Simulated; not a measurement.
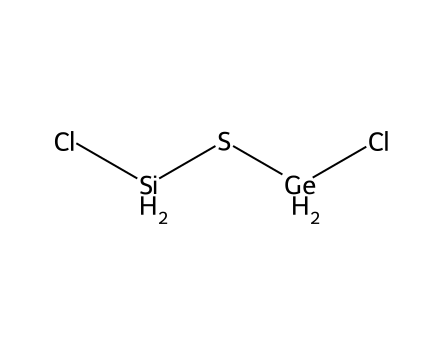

Structural formula above. The geometry was computed by an optimisation with PBE0-D4/def2-TZVP. No frequency run is at hand to confirm it as a minimum.

Describe the 3D structure.

Formula Cl2GeH4SSi. Its SMILES string is `Cl[SiH2][S][GeH2][Cl]`. Among its groups: Si–H bond. This geometry has C1 symmetry. Coordination: 1 Si tetrahedral; 1 S bent; 1 Ge tetrahedral.

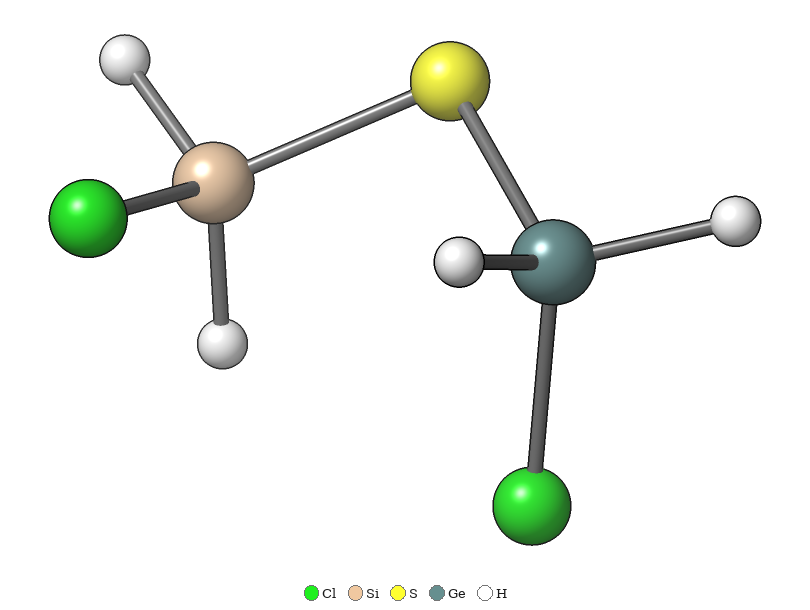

Time and hardware: the PBE0-D4/def2-TZVP relaxation behind this needed 29 s of wall time on one NVIDIA H100 GPU, with 2 threads of AMD EPYC 7R13. Shared host and GPU; development build.
